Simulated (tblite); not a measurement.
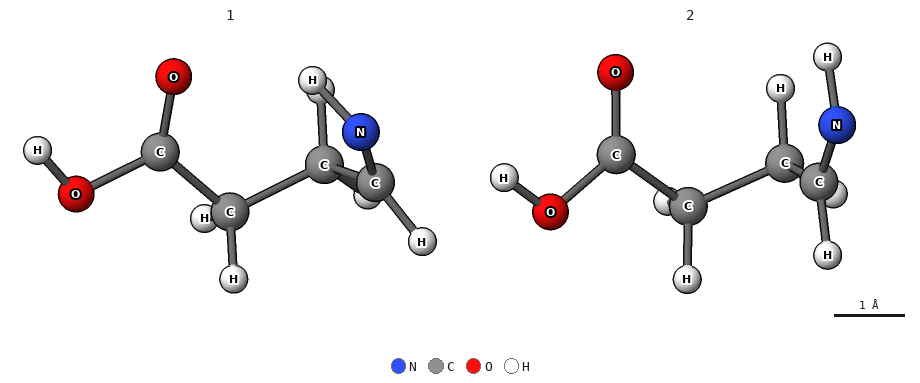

Two geometries of C₄H₇NO₂, drawn at one scale. One is the start of a relaxation, the other its converged end. A ball-and-stick model, seen from a free direction.

Level of theory: GFN2-xTB geometry optimisation, gas phase in tblite. 

> Which geometry has the lower energy?

Structure 2 is the relaxed one. An H atom moves most after the best rigid fit: 0.88 Å. By element the largest moves are H 0.88 Å, O 0.49 Å, C 0.28 Å, N 0.26 Å. Some distances before and after: C–N 1.296 → 1.250 Å, C–O 1.352 → 1.338 Å, C–C 1.519 → 1.531 Å, H–O 0.983 → 0.971 Å. Among the angles between lasting bonds that change: N–C–C 121.5° → 128.5°, C–O–H 104.1° → 110.8°, C–C–H 113.4° → 109.2°. Groups turn about C–C by about 35°, C–C by about 35°. The energy falls by 5.12 kcal/mol in 88 geometry steps.

Timing: the GFN2-xTB geometry optimisation behind this (14 atoms in its input) needed 0.43 s of wall time on one thread of Arm Neoverse V1, with a peak memory of 0.18 GiB. The host was shared, so the time is rough.
